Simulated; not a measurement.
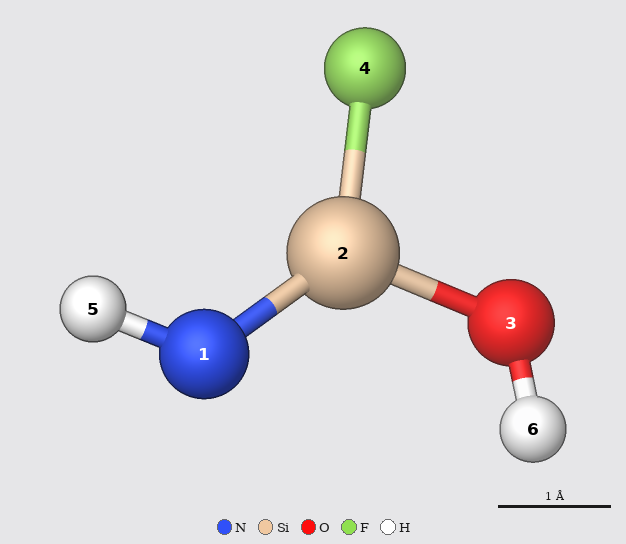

(Drawn from a calculation with the program.)

Atoms carry their numbers in the input. Geometry: atoms displaced at random (about 0.03 Å) from a stationary point of GFN2-xTB.

Question: How are the neighbours of atom 2 arranged?

Answer: Si2 has 3 neighbours (N1 at 1.69, O3 at 1.67, F4 at 1.75 Å); the arrangement is trigonal planar.

Question: What is the geometry at O3?

Answer: O3 has 2 neighbours (Si2 at 1.67, H6 at 1.00 Å); the arrangement is bent.

Question: How are the neighbours of atom 1 arranged?

Answer: N1 has 2 neighbours (Si2 at 1.69, H5 at 1.09 Å); the arrangement is bent.

The CCSD(T)/def2-TZVPP run behind this (6 atoms in its input) took 1.9 min of wall time on 4 threads (processor not recorded). The program was a development build.
